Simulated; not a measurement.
# Geometry relaxation, with input and output: C3H10O2 (part 1 of 2)

- system: C3H10O2
- method: RKS PBE0-D4/def2-TZVPP

Figures and captions count atoms from 1; the log counts them from 0 in places.

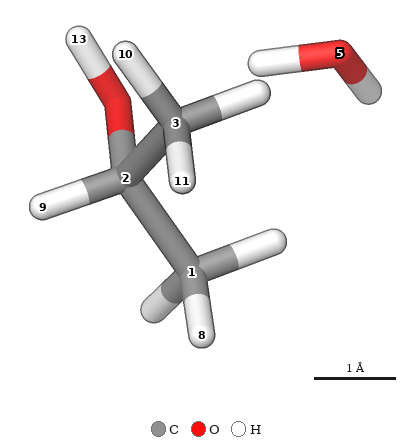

Figure 1. The starting structure (stick view, seen at a tilt; atoms are numbered from 1 in the order of the input).

Results in brief

```json
{"quantity": "outcome", "value": "converged"}
{"quantity": "total energy", "value": "−7363.5727 eV"}
{"quantity": "mean-field energy", "value": "−7363.3767 eV"}
{"quantity": "SCF solution under orbital rotations", "value": "stable"}
{"quantity": "largest force (length of the vector) at the end", "value": "0.003 eV/Å"}
{"quantity": "hardware", "value": "4 threads of Intel Xeon (Granite Rapids), 64 GiB of memory available, shared host"}
{"quantity": "wall time", "value": "42 s (CPU time 2.6 min)"}
{"quantity": "peak memory", "value": "0.98 GiB"}
```

The input
```yaml
crystal:
  periodic: [false, false, false]
  atoms:
    - { symbol: C, position_ang: [0.42737059, 1.51751052, 0.3248697] }
    - { symbol: C, position_ang: [0.12657164, 0.61985962, -0.86872094] }
    - { symbol: C, position_ang: [1.19501465, -0.45129978, -1.08395424] }
    - { symbol: O, position_ang: [-1.15786148, 0.01447699, -0.60289964] }
    - { symbol: O, position_ang: [-0.37245524, -1.44693158, 1.68275597] }
    - { symbol: H, position_ang: [-0.36699606, 2.27912048, 0.45242464] }
    - { symbol: H, position_ang: [0.47001516, 0.88661588, 1.23562417] }
    - { symbol: H, position_ang: [1.39769187, 2.03546531, 0.19715858] }
    - { symbol: H, position_ang: [0.03807258, 1.24858352, -1.78845257] }
    - { symbol: H, position_ang: [0.94733661, -1.09553725, -1.95461644] }
    - { symbol: H, position_ang: [2.18593384, 0.00488244, -1.28271974] }
    - { symbol: H, position_ang: [1.26634322, -1.08865624, -0.1792258] }
    - { symbol: H, position_ang: [-1.34104169, -0.60952164, -1.33034297] }
    - { symbol: H, position_ang: [-0.73227854, -0.98401436, 2.46046387] }
    - { symbol: H, position_ang: [-0.81802713, -0.98270392, 0.93313541] }
basis:
  gaussian: { orbitals: def2-TZVPP }
hamiltonian:
  xc: pbe0
  dispersion: d4
relax:
  f_tol: 0.004
  max_steps: 150
```

Launch command:
```bash
dft run input.yaml --threads 4 --pin off --max-ram 10240MiB --backend cpu --events-out ev --progress --plain --runs-dir out
```

The program's output
```
The last accepted step is kept in [file] (removed where the run ends without a failure and the disk answers)
Engine: dft, x86_64-unknown-linux-gnu
Functional definition: PBE0
  parameter a = 0.25
  parameter kappa = 0.804
  parameter beta = 0.06672455060314922
  exchange = (1 - a)*pbe_x(kappa = kappa, mu = beta*pi^2/3) + a*exact_x
  correlation = pbe_c(beta = beta)
1432 factors; their error is unknown
mean field evaluation 1: about -7351.0368 eV, gradient 8.0e1 eV
mean field evaluation 2: about -7342.5452 eV, gradient 1.0e2 eV
mean field evaluation 4: about -7363.2548 eV, gradient 3.9e0 eV
mean field evaluation 8: about -7363.2856 eV, gradient 7.3e-2 eV
mean field evaluation 16: about -7363.2761 eV, gradient 1.8e-4 eV
mean field -7363.27610928 eV, -270.5954060082 hartree, gradient 3.6e-5 eV, S^2 0.000000; 0 other end points of the search recorded, 0 dependent functions left out
the calculation of the forces begins
reference -7363.27614238 eV, -270.5954072247 hartree; 22, 22 occupied and 273, 273 virtual orbitals, 1432 factors
relax step   1: F+E_penalty+E_count = -7363.47711910 eV  Δ(F+E_penalty+E_count) = +0.000e0 eV  max|allowed force component| = 8.212e-1 eV/Å  Δτ_max = 0.0000 Å  (28 SCF iters, accepted)
these checks for a lower state are left out or cut short: starts, cluster_reference, orbital_swaps, neighbouring_geometries, increment
1432 factors; their error is unknown
mean field -7363.35358519 eV, -270.5982531955 hartree, gradient 2.1e-5 eV, S^2 0.000000; 0 other end points of the search recorded, 0 dependent functions left out
[... from here on the field's lines of each further geometry are left out, up to the last ...]
relax step   2: F+E_penalty+E_count = -7363.55047242 eV  Δ(F+E_penalty+E_count) = -7.335e-2 eV  max|allowed force component| = 7.305e-1 eV/Å  Δτ_max = 0.1944 Å  (30 SCF iters, accepted)
relax step   3: F+E_penalty+E_count = -7363.51028251 eV  Δ(F+E_penalty+E_count) = +4.019e-2 eV  max|allowed force component| = 1.741e0 eV/Å  Δτ_max = 0.1911 Å  (30 SCF iters, rejected (line search))
relax step   4: F+E_penalty+E_count = -7363.56964341 eV  Δ(F+E_penalty+E_count) = -1.917e-2 eV  max|allowed force component| = 1.099e-1 eV/Å  Δτ_max = 0.0956 Å  (30 SCF iters, accepted)
relax step   5: F+E_penalty+E_count = -7363.53587282 eV  Δ(F+E_penalty+E_count) = +3.377e-2 eV  max|allowed force component| = 8.269e-1 eV/Å  Δτ_max = 0.1000 Å  (30 SCF iters, rejected (line search))
relax step   6: F+E_penalty+E_count = -7363.57190706 eV  Δ(F+E_penalty+E_count) = -2.264e-3 eV  max|allowed force component| = 2.483e-2 eV/Å  Δτ_max = 0.0500 Å  (30 SCF iters, accepted)
relax step   7: F+E_penalty+E_count = -7363.57249712 eV  Δ(F+E_penalty+E_count) = -5.901e-4 eV  max|allowed force component| = 7.011e-3 eV/Å  Δτ_max = 0.0500 Å  (30 SCF iters, accepted)
relax step   8: F+E_penalty+E_count = -7363.57176663 eV  Δ(F+E_penalty+E_count) = +7.305e-4 eV  max|allowed force component| = 1.151e-1 eV/Å  Δτ_max = 0.0103 Å  (31 SCF iters, rejected (line search))
relax step   9: F+E_penalty+E_count = -7363.57254064 eV  Δ(F+E_penalty+E_count) = -4.352e-5 eV  max|allowed force component| = 1.032e-2 eV/Å  Δτ_max = 0.0050 Å  (33 SCF iters, accepted)
relax step  10: F+E_penalty+E_count = -7363.57260500 eV  Δ(F+E_penalty+E_count) = -6.436e-5 eV  max|allowed force component| = 4.888e-2 eV/Å  Δτ_max = 0.0358 Å  (31 SCF iters, accepted)
relax step  11: F+E_penalty+E_count = -7363.57266549 eV  Δ(F+E_penalty+E_count) = -6.050e-5 eV  max|allowed force component| = 6.158e-3 eV/Å  Δτ_max = 0.0093 Å  (32 SCF iters, accepted)
relax step  12: F+E_penalty+E_count = -7363.57256424 eV  Δ(F+E_penalty+E_count) = +1.013e-4 eV  max|allowed force component| = 5.866e-2 eV/Å  Δτ_max = 0.0035 Å  (32 SCF iters, rejected (line search))
the calculation of the forces begins
reference -7363.37674679 eV, -270.5991043686 hartree; 22, 22 occupied and 273, 273 virtual orbitals, 1432 factors
relax step  13: F+E_penalty+E_count = -7363.57267271 eV  Δ(F+E_penalty+E_count) = -7.219e-6 eV  max|allowed force component| = 2.773e-3 eV/Å  Δτ_max = 0.0018 Å  (32 SCF iters, accepted)
```

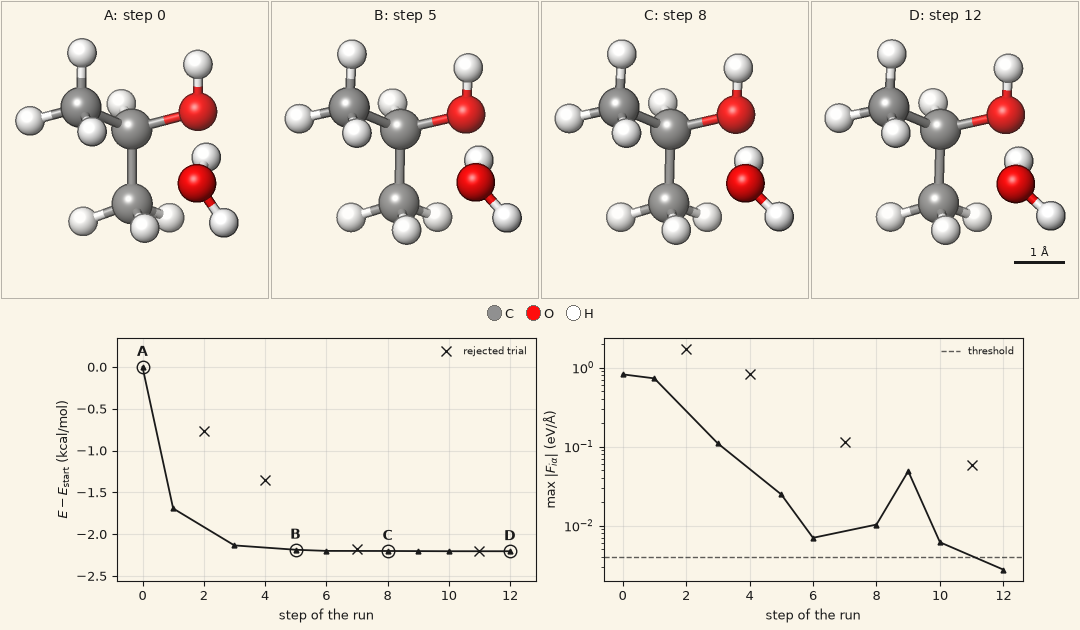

Figure 2. Frames of the relaxation (ball-and-stick view, seen at a tilt) above the curves, on which the letters mark them (the first geometry is step 0 here and step 1 in the log).

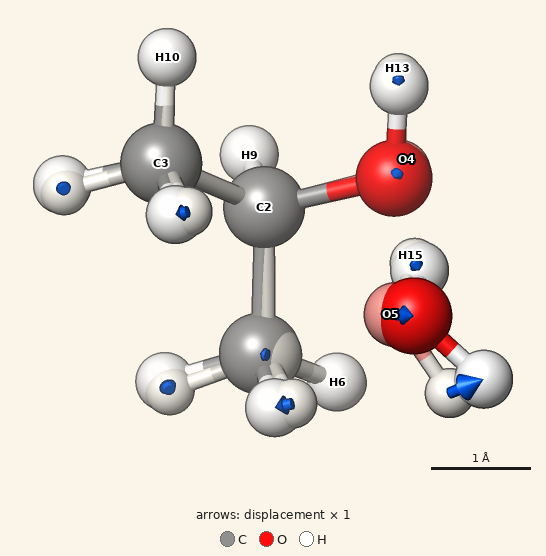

Figure 3. Start (faint) and end (solid) with the displacements as blue arrows, at true length (ball-and-stick view, seen at a tilt). The two geometries are laid on each other by the best rigid fit. The energy falls by 2.20 kcal/mol in 12 geometry steps. Largest force component: 0.82 eV/Å at the start, 0.0028 eV/Å at the end. The line search rejected the trial steps at points 2, 4, 7, 11 (counted from 0) and went back. The atom that moves furthest after the best rigid fit is H14 (0.43 Å). Largest moves by element: H 0.43 Å, O 0.20 Å, C 0.09 Å. Among the contacts that change: C2–H9 1.118 → 1.098 Å, O5–H15 0.988 → 0.969 Å, C1–H6 1.108 → 1.091 Å, O5–H14 0.974 → 0.957 Å. Among the angles that change: H14–O5–H15 102.5° → 105.1°. (Atoms are counted from 1 in the order of the input.)

```
1432 factors; their error is unknown
mean field -7363.37671344 eV, -270.5991031429 hartree, gradient 2.1e-5 eV, S^2 0.000000; 1 other end points of the search recorded, 0 dependent functions left out
the calculation of the forces begins
reference -7363.37674679 eV, -270.5991043686 hartree; 22, 22 occupied and 273, 273 virtual orbitals, 1432 factors
Total energy: -7363.57270607 eV, -270.6063057390 hartree
Atom 0 at     0.486892     1.555777     0.269336 Å, force    -0.000438    -0.000119    -0.001063 eV/Å
Atom 1 at     0.150418     0.627224    -0.873998 Å, force    -0.001570    -0.000734    -0.001898 eV/Å
Atom 2 at     1.228314    -0.409945    -1.116425 Å, force    -0.000468     0.001101    -0.000792 eV/Å
Atom 3 at    -1.093455     0.001528    -0.539809 Å, force     0.002773     0.000768     0.001017 eV/Å
Atom 4 at    -0.522440    -1.530116     1.785293 Å, force     0.000456    -0.000249    -0.000695 eV/Å
Atom 5 at    -0.319920     2.271383     0.432391 Å, force     0.000293    -0.000168     0.000451 eV/Å
Atom 6 at     0.638466     0.982755     1.186463 Å, force    -0.000354    -0.000456     0.000207 eV/Å
Atom 7 at     1.401438     2.109062     0.051173 Å, force    -0.000246    -0.000498     0.000172 eV/Å
Atom 8 at     0.002726     1.220865    -1.785842 Å, force     0.000306    -0.000161     0.000696 eV/Å
Atom 9 at     0.956266    -1.077011    -1.939073 Å, force     0.000223    -0.000004     0.000534 eV/Å
Atom 10 at     2.172220     0.071236    -1.380511 Å, force    -0.000305     0.000057     0.000125 eV/Å
Atom 11 at     1.381897    -1.012430    -0.218813 Å, force    -0.000394    -0.000158     0.000031 eV/Å
Atom 12 at    -1.324634    -0.609848    -1.241856 Å, force     0.000786     0.000034    -0.000081 eV/Å
Atom 13 at    -1.055796    -1.252431     2.529658 Å, force    -0.000540     0.000197     0.000571 eV/Å
Atom 14 at    -0.836702    -1.000200     1.037512 Å, force    -0.000523     0.000390     0.000727 eV/Å
Dipole moment:    -0.059663     0.271784    -0.358332 e Å
```

Trajectory as extended XYZ (Å, eV, eV/Å), 13 frames, from step=1 to step=13
```
15
Properties=species:S:1:pos:R:3:forces:R:3 step=1 energy=-7363.47712
C     0.4274    1.5175    0.3249   -0.0332   0.0151   0.1637
C     0.1266    0.6199   -0.8687    0.0554   0.2718  -0.2623
C     1.1950   -0.4513   -1.0840    0.0975  -0.1742   0.0184
O    -1.1579    0.0145   -0.6029    0.2459  -0.3769  -0.7279
O    -0.3725   -1.4469    1.6828   -0.8212   0.8203   0.1181
H    -0.3670    2.2791    0.4524    0.3973  -0.3831  -0.0758
H     0.4700    0.8866    1.2356    0.0712   0.4155  -0.4186
H     1.3977    2.0355    0.1972   -0.4784  -0.2774   0.0447
H     0.0381    1.2486   -1.7885    0.0110  -0.3574   0.4993
H     0.9473   -1.0955   -1.9546    0.1029   0.3215   0.4325
H     2.1859    0.0049   -1.2827   -0.5153  -0.1865   0.1140
H     1.2663   -1.0887   -0.1792    0.0234   0.3104  -0.4811
H    -1.3410   -0.6095   -1.3303    0.0975   0.5088   0.6021
H    -0.7323   -0.9840    2.4605    0.3325  -0.4870  -0.5338
H    -0.8180   -0.9827    0.9331    0.4134  -0.4208   0.5069
15
Properties=species:S:1:pos:R:3:forces:R:3 step=2 energy=-7363.55047
C     0.4603    1.5429    0.2902    0.0100  -0.0240   0.0174
C     0.1434    0.6289   -0.8770   -0.0687   0.0134  -0.0015
C     1.2147   -0.4250   -1.1031    0.0327  -0.0038  -0.0181
O    -1.1188    0.0069   -0.5735    0.1723  -0.0575  -0.2401
O    -0.5141   -1.5567    1.7508   -0.4241   0.7305  -0.4876
H    -0.3402    2.2778    0.4317    0.1308  -0.1204  -0.0098
H     0.5651    0.9482    1.2076   -0.0038   0.1384  -0.1668
H     1.4003    2.0789    0.1142   -0.1612  -0.0894   0.0210
H     0.0181    1.2350   -1.7917    0.0342  -0.1160   0.1842
H     0.9548   -1.0759   -1.9495    0.0445   0.0972   0.1472
H     2.1787    0.0456   -1.3324   -0.1487  -0.0700   0.0364
H     1.3288   -1.0454   -0.2052   -0.0118   0.1002  -0.1570
H    -1.3229   -0.6062   -1.2891    0.0066   0.1393   0.2042
H    -0.8686   -1.1072    2.5238    0.0982  -0.1773  -0.1084
H    -0.8339   -1.0001    0.9986    0.2890  -0.5606   0.5788
```
